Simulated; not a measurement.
**BH7OSi2: density, localisation and related maps**

```xyz
11

B    -1.1736    1.8931   -0.1532
Si   -0.8884   -0.0382   -0.5393
Si    1.0783   -0.6392    0.6267
O     1.4698   -2.2268    0.3842
H    -0.6381    2.7362   -0.8101
H    -1.8113    2.2446    0.7949
H    -1.9822   -0.9344   -0.0697
H    -0.6210   -0.3309   -1.9789
H     0.8927   -0.4965    2.0915
H     2.1860    0.2626    0.1961
H     1.5532   -2.5273   -0.5216
```

Geometry: PBE0-D4/def2-TZVP.

The calculation used an electronic-structure code, RKS PBE0-D4/def2-TZVPP.

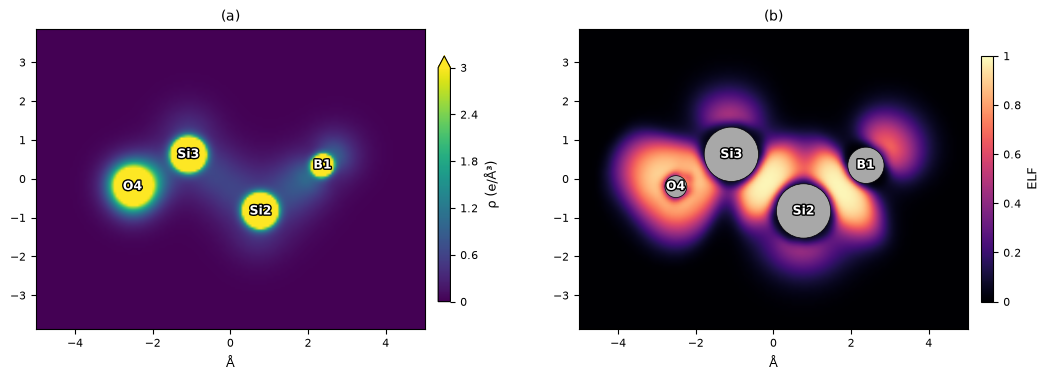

Figure 1. (a) electron density; (b) electron localisation function on the plane of atoms B1, Si2 and Si3. Grey discs cover the atomic cores in the ELF map.

> What do the fields say about this system?

- The section cuts through B, Si and O sites.
- Si–O (1.65 Å): ρ is about 1.2 e/Å³ halfway; the ELF peaks at about 0.85 between the atoms (a polar covalent bond).
- Si–B (1.99 Å): ρ is about 0.81 e/Å³ halfway; the ELF peaks at about 1 between the atoms (a covalent bond).
- Si–Si (2.36 Å): ρ is about 0.61 e/Å³ halfway; the ELF peaks at about 1 between the atoms; a covalent bond.
- The ELF also peaks beside O4, away from the bonds: lone-pair regions.

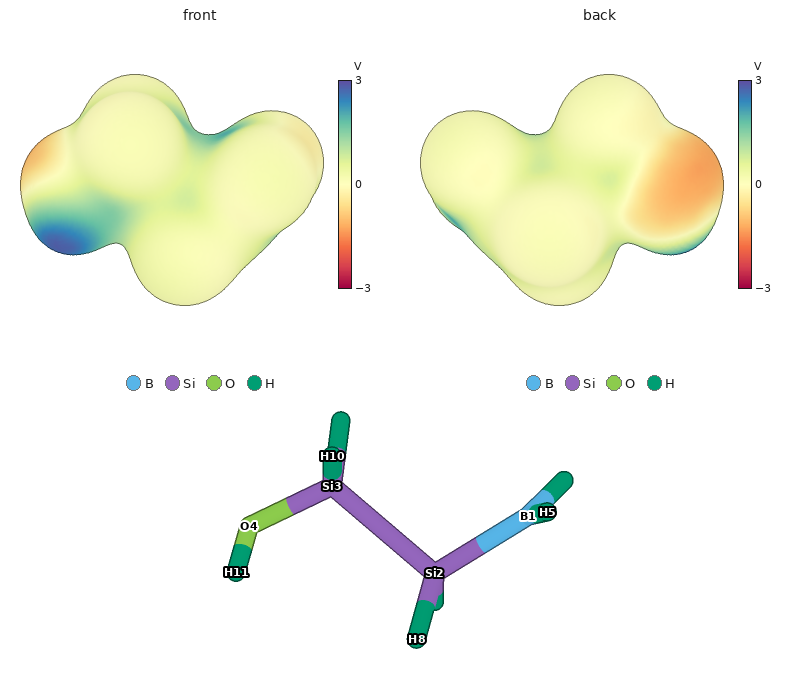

Figure 2. The electrostatic potential painted on the density surface at 0.002 e/bohr³, seen from the front and from behind; red is negative and blue positive. The bare structure is drawn below in the same view.

> Which sites attract a positive test charge, and which a negative one?

A positive charge is drawn to the negative regions and a negative charge to the positive ones. The most negative region (about −1.2 V) lies over O4, the most positive (about +2.7 V) over H11. O4 is a likely acceptor of a hydrogen bond.

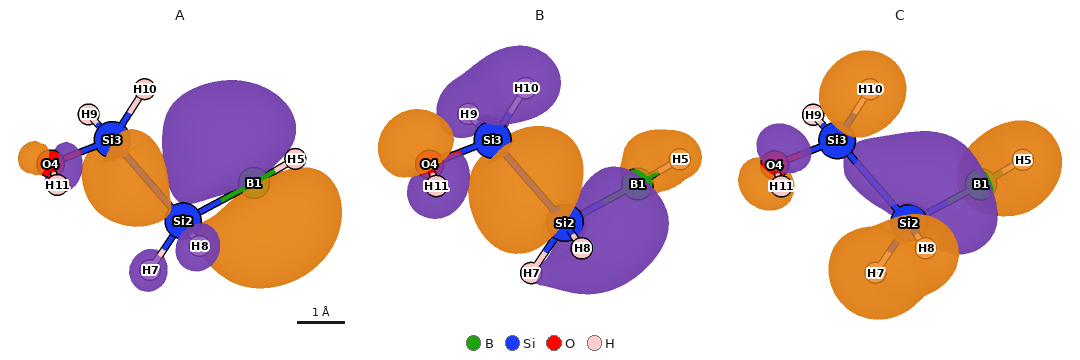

Figure 3. Three frontier orbitals at ±0.08 Å⁻³ᐟ² (orange and purple are the two phases), in no order.

> Which picture is the HOMO−1, the HOMO and the LUMO?

C is the HOMO−1 (−8.79 eV). By Hirshfeld shares it lies mainly on Si2 (about 30 %), B1 (about 25 %), H7 (about 10 %) and Si3 (about 5 %). B is the HOMO (−7.63 eV). Its weight (Hirshfeld) is mainly on Si2 (about 35 %), Si3 (about 25 %), O4 (about 15 %) and B1 (about 15 %). A is the LUMO (−2.54 eV). It lies mainly on B1 (about 55 %), Si2 (about 15 %), Si3 (about 10 %) and H6 (about 5 %).

> What is the HOMO–LUMO gap?

5.09 eV between the orbital energies.

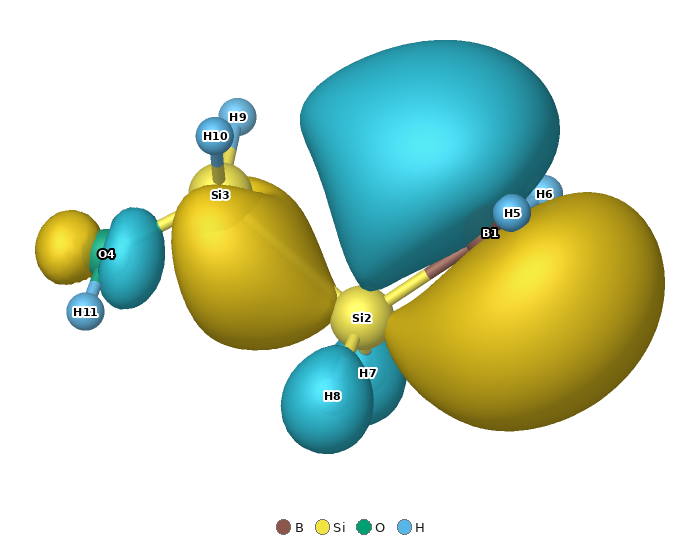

Figure 4. The LUMO at ±0.06 Å⁻³ᐟ² (yellow and cyan are the two phases), seen across its widest extent.

> What is the character of this orbital?

Its weight (Hirshfeld) is mainly on B1 (about 55 %), Si2 (about 15 %), Si3 (about 10 %) and H6 (about 5 %). Its energy is −2.54 eV.

Cost: the PBE0-D4/def2-TZVPP single point behind this (11 atoms in its input) took 6 s (wall time) on 2 threads of Arm Neoverse V1. The command was `dft run in.yaml --threads 2 --pin off --events-out ev --progress --plain --max-ram 4352MiB`. The host was shared with other jobs. The program was a development build.
